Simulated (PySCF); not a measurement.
## Run report: C₃H₉As, geometry relaxation

The run: geometry relaxation of C₃H₉As, SMILES CCC[AsH2]. Method and program: PBE0-D3(BJ)/def2-SVP geometry optimisation, gas phase (PySCF 2.14.0).

It belongs to a series of runs on one base structure; here: H on As replaced by nPr.

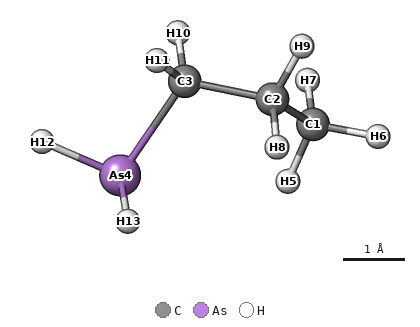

**Figure 1.** The structure as given in the input (ball-and-stick view, seen at a tilt; atoms are numbered from 1 in the order of the input).

### Input file
```
{"job": {"xc": "PBE0", "basis": "def2-SVP", "d3": "d3bj", "grid": 1, "shake": 0.01, "kind": "geom"}, "charge": 0, "multiplicity": 1}
C     -1.439370     0.076860    -1.000040
C     -0.756670    -0.313290     0.276680
C      0.710900    -0.588610     0.045440
As     1.757400     0.988760    -0.660940
H     -1.037710     1.027720    -1.394480
H     -2.525820     0.260740    -0.827880
H     -1.334090    -0.666840    -1.767920
H     -0.845680     0.493640     1.016070
H     -1.231720    -1.199670     0.704350
H      0.839680    -1.404970    -0.657140
H      1.181550    -0.913770     1.000500
H      3.069800     0.454360    -0.227870
H      1.617560     1.768180     0.621670
```

The first line tells a small driver script what to run in PySCF; the rest is the geometry in Å.

Command:
```bash
OMP_NUM_THREADS=1 python <driver script> task.json out
```

### Output
```
step   0  E = -2354.82382028  max force = 0.024756
step   1  E = -2354.82721906  max force = 0.006321
step   2  E = -2354.82750223  max force = 0.001319
step   3  E = -2354.82751386  max force = 0.000331
optimisation converged
```

### Trajectory as extended XYZ (Å, eV, eV/Å), 4 frames, from step=0 to step=3
```
13
Properties=species:S:1:pos:R:3:forces:R:3 step=0 energy=-64078.01998
C    -1.4394    0.0769   -1.0000   -1.2075   1.2730   0.4116
C    -0.7567   -0.3133    0.2767    0.4749   0.3026  -0.2236
C     0.7109   -0.5886    0.0454    0.7182   0.2155   1.0360
As    1.7574    0.9888   -0.6609   -0.9784  -0.2365  -0.3368
H    -1.0377    1.0277   -1.3945    0.0262  -0.1286  -0.0303
H    -2.5258    0.2607   -0.8279    0.3760  -0.1650  -0.1758
H    -1.3341   -0.6668   -1.7679    0.0763  -0.7053  -0.6653
H    -0.8457    0.4936    1.0161   -0.1693   0.0775   0.1804
H    -1.2317   -1.1997    0.7044   -0.1195  -0.2878   0.1890
H     0.8397   -1.4050   -0.6571    0.1176  -0.3982  -0.4862
H     1.1816   -0.9138    1.0005   -0.0508   0.1324  -0.3995
H     3.0698    0.4544   -0.2279    0.7933  -0.3464   0.2072
H     1.6176    1.7682    0.6217   -0.0571   0.2666   0.2934
13
Properties=species:S:1:pos:R:3:forces:R:3 step=1 energy=-64078.11247
C    -1.3231   -0.0384   -1.0755    0.1336  -0.2366  -0.1556
C    -0.6291   -0.4714    0.2066   -0.0260  -0.0019   0.0718
C     0.8642   -0.7488    0.0701   -0.1071  -0.0989  -0.2006
As    1.9101    0.8636   -0.4328    0.3250  -0.0536   0.2473
H    -0.8984    0.8949   -1.4710    0.0129   0.0901  -0.0349
H    -2.3972    0.1223   -0.9156   -0.0743   0.0247   0.0218
H    -1.2139   -0.8049   -1.8672   -0.0198   0.1085   0.1215
H    -0.7820    0.3003    0.9810   -0.0219  -0.0100   0.0478
H    -1.1150   -1.3844    0.5955   -0.0016   0.0292  -0.0149
H     1.0379   -1.5000   -0.7238    0.0176   0.1080   0.0513
H     1.2620   -1.1732    0.9987    0.0648   0.0089   0.1152
H     3.2729    0.2959    0.0317   -0.3164   0.1333  -0.1228
H     1.7001    1.5871    0.9089    0.0132  -0.1016  -0.1478
13
Properties=species:S:1:pos:R:3:forces:R:3 step=2 energy=-64078.12017
C    -1.3152   -0.0397   -1.0760    0.0066  -0.0231  -0.0329
C    -0.6320   -0.4719    0.2126    0.0192   0.0213   0.0117
C     0.8615   -0.7478    0.0730   -0.0344  -0.0678  -0.0083
As    1.9066    0.8637   -0.4336    0.0155   0.0171   0.0108
H    -0.8905    0.8976   -1.4704   -0.0110  -0.0001   0.0090
H    -2.3927    0.1211   -0.9219    0.0006   0.0106  -0.0043
H    -1.2009   -0.8037   -1.8630   -0.0022   0.0082   0.0196
H    -0.7903    0.2960    0.9908   -0.0012  -0.0130   0.0041
H    -1.1198   -1.3852    0.5960   -0.0022  -0.0030  -0.0108
H     1.0388   -1.4920   -0.7224    0.0013   0.0099   0.0086
H     1.2672   -1.1684    1.0042    0.0089   0.0315  -0.0012
H     3.2544    0.3024    0.0124   -0.0028  -0.0064  -0.0136
H     1.7014    1.5707    0.9049    0.0017   0.0148   0.0072
13
Properties=species:S:1:pos:R:3:forces:R:3 step=3 energy=-64078.12049
C    -1.3150   -0.0411   -1.0765   -0.0013   0.0019  -0.0033
C    -0.6332   -0.4730    0.2134    0.0088   0.0112   0.0002
C     0.8602   -0.7474    0.0743   -0.0134  -0.0155   0.0034
As    1.9056    0.8664   -0.4322   -0.0129   0.0099  -0.0055
H    -0.8916    0.8974   -1.4690   -0.0029  -0.0009   0.0030
H    -2.3930    0.1194   -0.9248    0.0025   0.0024   0.0000
H    -1.1982   -0.8046   -1.8625    0.0003  -0.0040   0.0003
H    -0.7937    0.2926    0.9931   -0.0014  -0.0064   0.0017
H    -1.1207   -1.3877    0.5938   -0.0008  -0.0054  -0.0053
H     1.0388   -1.4907   -0.7210    0.0075  -0.0001   0.0007
H     1.2686   -1.1644    1.0058    0.0007   0.0170   0.0019
H     3.2534    0.3011    0.0051    0.0107  -0.0087  -0.0025
H     1.7072    1.5750    0.9070    0.0021  -0.0015   0.0053
```

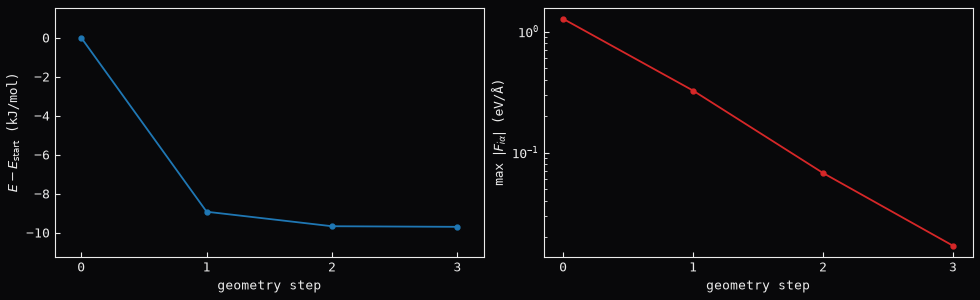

**Figure 2.** Progress of the relaxation, step by step (steps are counted from 0).

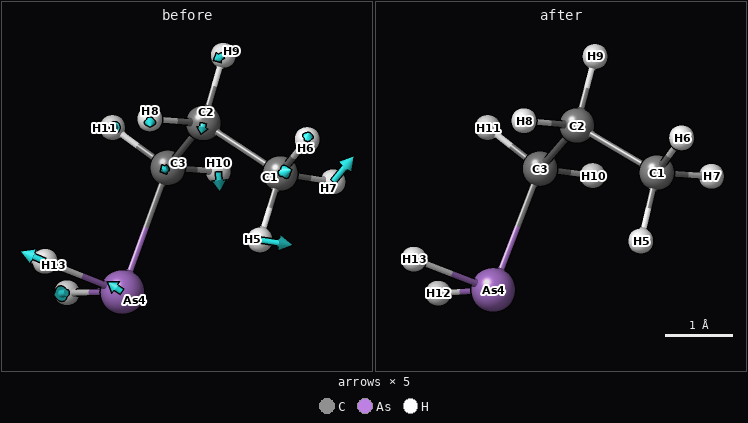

**Figure 3.** Before (left) and after (right) the relaxation, at one scale (ball-and-stick view, seen at a tilt). The teal arrows give the displacements, magnified 5 times. After 3 geometry steps the energy has fallen by 9.70 kJ/mol. Largest force component: 1.3 eV/Å at the start, 0.017 eV/Å at the end. The largest moves after the best rigid fit, 0.11 Å, are those of H5 and H7. By element the largest moves are H 0.11 Å, As 0.06 Å, C 0.05 Å. Among the contacts that change: As4–H12 1.482 → 1.526 Å, C3–As4 2.020 → 1.988 Å, C1–H7 1.074 → 1.102 Å, C1–C2 1.499 → 1.522 Å. Among the angles that change: C1–C2–C3 111.1° → 114.4°, H5–C1–H6 105.5° → 107.5°. (Atoms are counted from 1 in the order of the input.)

### Results in brief

```json
{"quantity": "outcome", "value": "converged"}
{"quantity": "total energy", "value": "−2354.827514 hartree"}
{"quantity": "dipole moment", "value": "1.12 D"}
{"quantity": "point group", "value": "C1"}
{"quantity": "hardware", "value": "1 CPU thread, shared host"}
{"quantity": "wall time", "value": "17 s"}
{"quantity": "peak memory", "value": "0.49 GiB"}
```

Hardware: one thread of Arm Neoverse V2. The machine was shared with other jobs.
